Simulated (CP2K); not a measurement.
# Ethanol: bond lengths and angles

Ethanol (C₂H₆O), its geometry optimised with PBE in CP2K. Hydrogen atoms carry no label.

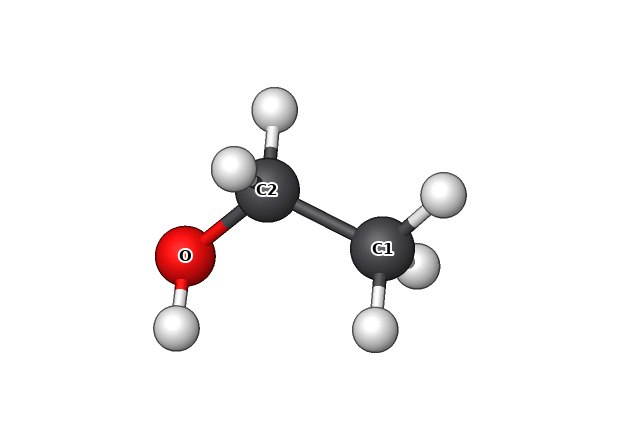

Among the bonds without hydrogen the shortest is a C–O bond with 1.442 Å, the longest a C–C bond with 1.523 Å.

| bond | length (Å) |
| --- | --- |
| C1–C2 | 1.523 |
| C2–O | 1.442 |

| angle | degrees |
| --- | --- |
| C1–C2–O | 112.8 |

The run (CP2K, relaxation, PBE, C2H6O, 9 atoms, basis TZV2P-MOLOPT) took 66 s on 2 threads of Arm Neoverse V2, shared host.
